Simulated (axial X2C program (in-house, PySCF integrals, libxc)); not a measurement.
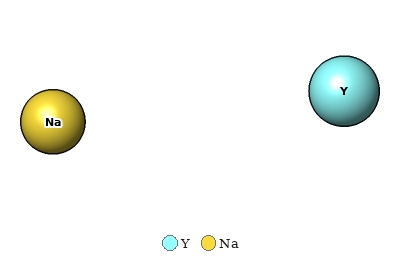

Fig. 1: The molecule at the reference distance of 3.864 Å.

**YNa⁻: relativistic diatomic calculation**

YNa⁻, single determinant with Ω = 5/2. Level asked for: HF, two-component X2C with atomic mean-field Coulomb and Gaunt terms, Y dyall-acv3z, Na dyall-av3z (cores contracted) (axial X2C program (in-house, PySCF integrals, libxc)).

## Input
```
{"zs": [39, 11], "q": -1, "bas": ["dyall-acv3z", "dyall-av3z"], "levels": ["PBE0", "HF", "BHandHLYP"], "cc": true, "r0": 3.18, "thr": -1.0, "nmax": 90, "npts": 10, "nst": 2, "ntry": 6}
```

The line is the task of a batch: nuclear charges, charge, bases, the levels to run, a first guess of the distance and further settings. This report covers HF with spin-orbit coupling. The log is that of the reference distance 3.864 Å.

Hardware: 1 thread of Arm Neoverse V1, 24 GiB of memory available, shared host.

Launched within a batch (the task file carries these settings):
```bash
python <driver script> task.json out
```

## Log
```
two-component X2C + atomic mean field  HF
basis functions 246  fitting functions 1154  grid points 5090
iter        total energy     max residual
   1      -3543.718950486     2.29e-01
   2      -3543.740516742     4.89e-03
   3      -3543.742374051     2.09e-03
   4      -3543.743154195     1.75e-03
   5      -3543.743644424     1.63e-03
   6      -3543.744312499     1.47e-03
   7      -3543.744679253     1.43e-03
   8      -3543.744693543     1.43e-03
   9      -3543.742909845     9.18e-04
  10      -3543.742441778     3.50e-04
  11      -3543.742628071     6.04e-04
  12      -3543.742490796     2.39e-04
  13      -3543.742504073     1.77e-04
  14      -3543.742517674     1.25e-04
  15      -3543.742524986     8.47e-05
  16      -3543.742529906     6.50e-05
  17      -3543.742533738     6.80e-05
  18      -3543.742533939     6.81e-05
  19      -3543.742529954     6.45e-05
  20      -3543.742525769     5.94e-05
  21      -3543.742520973     4.86e-05
  22      -3543.742520019     6.38e-05
  23      -3543.742520871     7.00e-05
  24      -3543.742520626     6.89e-05
  25      -3543.742520494     6.86e-05
  26      -3543.742520442     6.88e-05
  27      -3543.742520302     6.83e-05
  28      -3543.742518844     6.75e-05
  29      -3543.742514766     6.63e-05
  30      -3543.742506312     6.58e-05
  31      -3543.742501132     5.95e-05
  32      -3543.742501029     5.71e-05
  33      -3543.742499166     7.05e-05
  34      -3543.742499496     7.35e-05
  35      -3543.742496286     6.41e-05
  36      -3543.742491590     4.98e-05
  37      -3543.742487274     2.49e-05
  38      -3543.742486665     1.21e-05
  39      -3543.742486547     5.63e-06
  40      -3543.742486546     3.59e-06
  41      -3543.742486550     2.65e-06
  42      -3543.742486553     2.73e-06
  43      -3543.742486556     2.30e-06
  44      -3543.742486559     1.49e-06
  45      -3543.742486561     9.95e-07
  46      -3543.742486561     9.50e-07
converged
one-electron -5024.05644688  Coulomb 1545.56043814  exact exchange -122.52290620  xc functional 0.00000000  nuclear repulsion 58.75181767  atomic mean-field constant -1.47538929
correlated 5  virtual 367  natural virtual 90  E(MP2) -0.052823128  MP2 remainder -0.002029426
iter   CCSD correlation   residual
   1     -0.061755822   1.94e-01
   2     -0.069895647   1.12e-01
   3     -0.072409212   5.10e-02
   4     -0.073416819   2.50e-02
   5     -0.073720754   1.38e-02
   6     -0.073832002   7.59e-03
   7     -0.073931425   4.11e-03
   8     -0.073932743   2.23e-03
   9     -0.073938826   1.33e-03
  10     -0.073937941   7.05e-04
  11     -0.073940715   3.88e-04
  12     -0.073942515   2.23e-04
  13     -0.073943845   1.33e-04
  14     -0.073944604   7.27e-05
  15     -0.073944907   4.36e-05
  16     -0.073945096   2.62e-05
  17     -0.073945121   1.45e-05
  18     -0.073945128   8.48e-06
(T) -0.00461760494168993  T1 0.1132  D1 0.1655  max T2 0.129
```

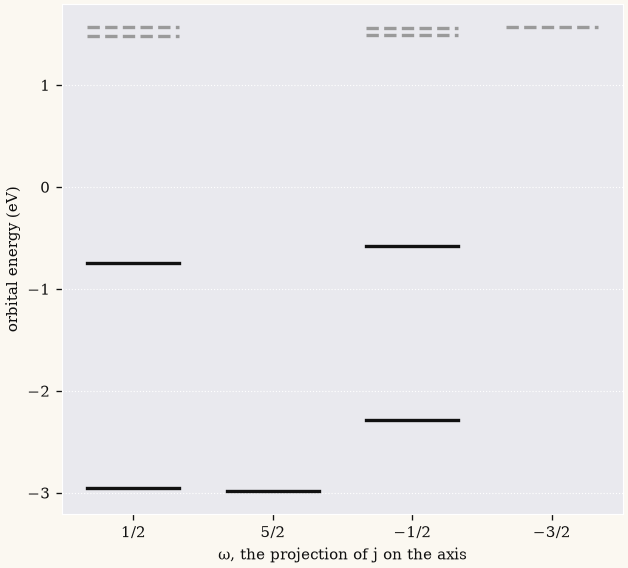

Fig. 2: Orbital energies near the frontier at 3.86 Å, filled (solid) and empty (dashed). The highest filled spinor (−1/2; 50 % Y p, 36 % Na s) lies at −0.58 eV, the lowest empty one (1/2; 52 % Na p, 20 % Y p) at 1.49 eV.

## What the run reported

- outcome: 2 of 5 points not converged
- wall time: 29 s

## What went wrong

2 of the 5 points of the curve did not converge at the level reported and have no energy. The SCF at the reference distance, whose log is shown, did converge. The curve is incomplete. Hartree–Fock lacks correlation, so it usually binds too weakly.
